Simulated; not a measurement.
# Bands of tetragonal CuI monolayer along high-symmetry lines

Tetragonal CuI monolayer, a = 3.997 Å in the plane. The bands below were taken from a PBE calculation by the program (a plane-wave cutoff of 420 eV and 10 × 10 × 1 k-points). Zero is the top of the valence band.

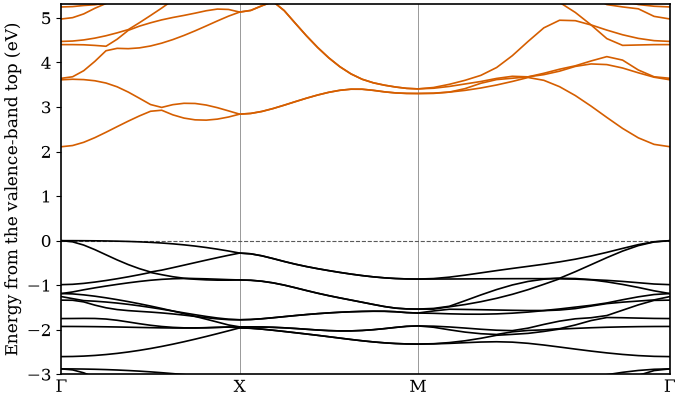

Both band edges lie at Γ on this path. The smallest gap on the path, 2.11 eV, is a vertical one to within 0.01 eV. The uppermost set of filled bands, ten in number, spans 2.6 eV on these lines. PBE as a rule gives too small a gap, so the measured one is probably larger. Spin–orbit coupling is left out.

Measured cost: 32 s on 2 threads of Arm Neoverse V2, shared host (SCF, bands and DOS, PBE-D3(BJ), CuI, 4 atoms, k-mesh 10×10×1, cutoff 420 eV).
